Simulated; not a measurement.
# Relaxation around Zn on the Al site in AlN

Zn on the Al site in AlN, a crystal with space group P6₃mc: charge state −1, in a supercell of 96 atoms. The atoms were relaxed with PBE.

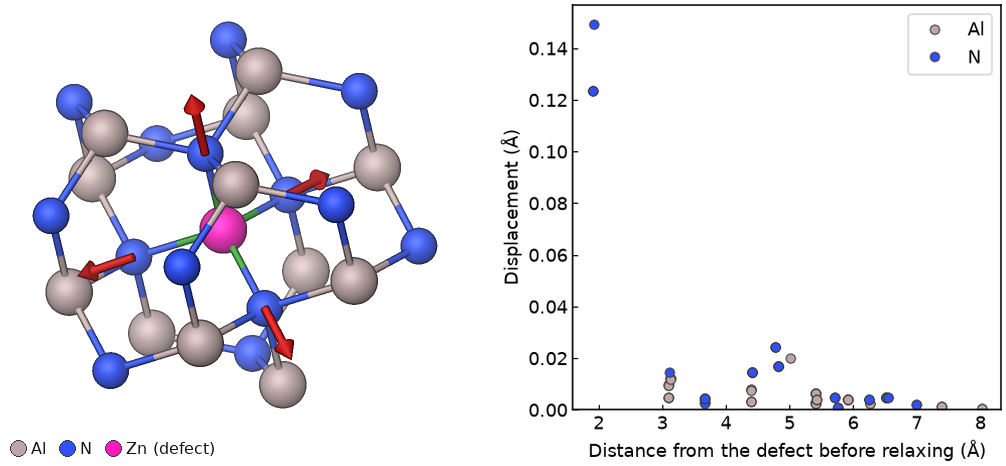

Left: the surroundings of the defect before relaxing, with arrows 10 times as long as the displacements. Right: how far each other atom moves.

The nearest neighbours of the Zn atom are four N. Their distance from it grows from 1.91 to 2.04 Å on average. The largest displacement of another atom is 0.15 Å; beyond 5.0 Å, half the shortest distance between a defect and its periodic image, no atom moves by more than 0.01 Å.

Measured cost: 39 s on 4 threads of Arm Neoverse V1, shared host (relaxation of atoms, PBE, Al47ZnN48, 96 atoms, charge -1, k-mesh 1×1×1, cutoff 420 eV).
